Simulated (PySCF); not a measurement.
**Excited-state calculation, with input and output: C$_{5}$H$_{8}$O$_{2}$**

System: C$_{5}$H$_{8}$O$_{2}$ (allyl acetate).
Method: TDDFT PBE0/def2-SVPD, vertical, gas phase, core orbitals frozen in the response (PySCF 2.14.0).

The geometry comes from this level: PBE0-D3(BJ)/def2-SVP.

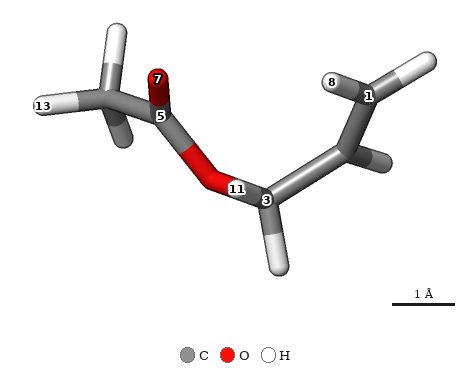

The input geometry (stick view, seen at a tilt; atoms are numbered from 1 in the order of the input). Bond lengths as drawn: C–C 1.33 to 1.50 Å, C–H 1.09 to 1.10 Å and C–O 1.20 to 1.43 Å.

Input:
```
{"job": {"kind": "uv", "xc": "PBE0", "basis": "def2-SVPD", "dynamic": true, "nstates": 6, "ntriplets": 0}, "charge": 0, "multiplicity": 1}
C      2.501540     0.592813    -0.197562
C      1.687801    -0.291403    -0.773101
C      0.703162    -1.128965    -0.021330
O     -0.638204    -0.794224    -0.389358
C     -1.213580     0.203906     0.299933
C     -2.591602     0.507867    -0.213568
O     -0.686732     0.768612     1.221268
H      2.482638     0.760883     0.883644
H      3.207766     1.185929    -0.784658
H      1.701621    -0.426299    -1.861278
H      0.828765    -1.002203     1.063431
H      0.809098    -2.192174    -0.281956
H     -3.316936     0.335626     0.594697
H     -2.850377    -0.105963    -1.083709
H     -2.643154     1.574519    -0.473802
```

The first line tells a small driver script what to run in PySCF; the rest is the geometry in Å.

Launch command:
```bash
OMP_NUM_THREADS=1 python <driver script> task.json out
```

The program's output:
```
coarse grid: 12568 points
cycle   1  E = -344.9462427584  dE =  9.024e-01  |g| = 8.487e-01  |ddm| = 5.631e+00
cycle   2  E = -344.6348456249  dE =  3.114e-01  |g| = 1.539e+00  |ddm| = 3.478e+00
cycle   3  E = -345.0775891628  dE = -4.427e-01  |g| = 2.597e-01  |ddm| = 2.417e+00
cycle   4  E = -345.0902759040  dE = -1.269e-02  |g| = 7.852e-02  |ddm| = 3.733e-01
cycle   5  E = -345.0912537030  dE = -9.778e-04  |g| = 2.621e-02  |ddm| = 9.861e-02
cycle   6  E = -345.0914088005  dE = -1.551e-04  |g| = 4.541e-03  |ddm| = 4.754e-02
cycle   7  E = -345.0914128624  dE = -4.062e-06  |g| = 2.129e-03  |ddm| = 9.610e-03
final grid: 121432 points
cycle   8  E = -345.1533878824  dE = -2.329e-05  |g| = 1.221e-02  |ddm| = 1.305e-01
cycle   9  E = -345.1533461574  dE =  4.173e-05  |g| = 1.915e-02  |ddm| = 3.707e-02
cycle  10  E = -345.1534175505  dE = -7.139e-05  |g| = 1.801e-03  |ddm| = 2.205e-02
cycle  11  E = -345.1534182028  dE = -6.523e-07  |g| = 4.218e-04  |ddm| = 2.806e-03
cycle  12  E = -345.1534182326  dE = -2.981e-08  |g| = 1.573e-04  |ddm| = 6.341e-04
cycle  13  E = -345.1534182375  dE = -4.898e-09  |g| = 4.208e-05  |ddm| = 2.599e-04
cycle  14  E = -345.1534182379  dE = -3.863e-10  |g| = 1.549e-05  |ddm| = 7.954e-05
```

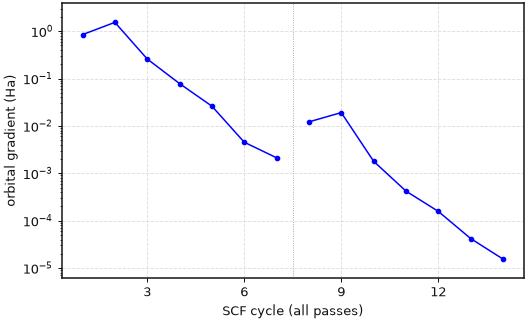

Convergence of the self-consistent field: orbital gradient against the SCF cycle. The dotted line marks the change from a coarse to the final integration grid. The first 7 cycles use a coarse grid, the final grid takes over at cycle 8, and the field converges after 14 cycles in all.

```
converged SCF energy = -345.1534182379

Static polarisability (au): isotropic 68.346, principal 56.606 67.259 81.174

Singlet excitations
state   eV       nm        f      main configurations
  1   5.9249    209.3   0.00035   H->L+1 0.50, H-1->L+1 0.43
  2   6.7363    184.1   0.02912   H->L 0.54, H-1->L 0.40
  3   7.1375    173.7   0.03788   H-1->L+1 0.41, H->L+1 0.34, H-2->L 0.12
  4   7.2226    171.7   0.01845   H-2->L 0.71, H->L+1 0.10, H-1->L+1 0.09
  5   7.4875    165.6   0.25349   H-1->L 0.38, H->L 0.21, H->L+2 0.20
  6   7.5554    164.1   0.05158   H->L+2 0.65
```

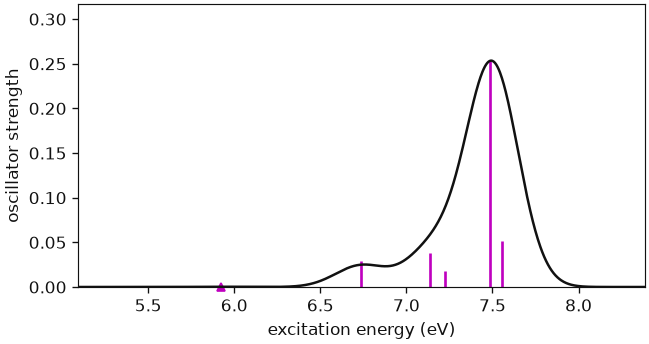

Computed excitations as sticks (degenerate states added up, dark ones marked on the axis), with a Gaussian envelope of 0.35 eV full width at half maximum, scaled to the tallest. Of the 6 states the lowest lies at 5.92 eV (f = 0.000); the strongest line is at 7.49 eV, or 166 nm (f = 0.253).

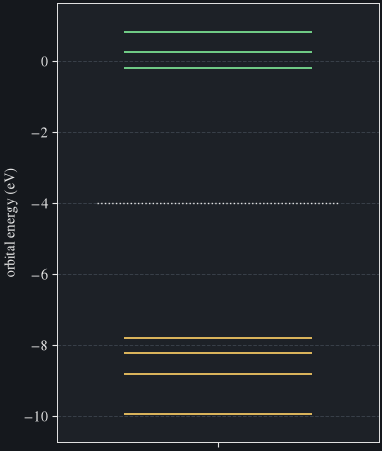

Orbital energies near the frontier; the dotted line parts filled from empty levels, and levels within 0.02 eV of each other stand side by side. Highest filled −7.80 eV, lowest empty −0.20 eV, 7.60 eV apart.

Results in brief:

```csv
quantity,value
outcome,converged
total energy,−345.153418 hartree
HOMO,−7.80 eV
LUMO,−0.20 eV
dipole moment,1.70 D
mean polarisability,68.35 a.u.
lowest excitation,5.92 eV
hardware,"1 CPU thread, shared host"
wall time,44 s
peak memory,0.92 GiB
```

Hardware: one thread of Intel Xeon Platinum 8488C. The machine was shared with other jobs.
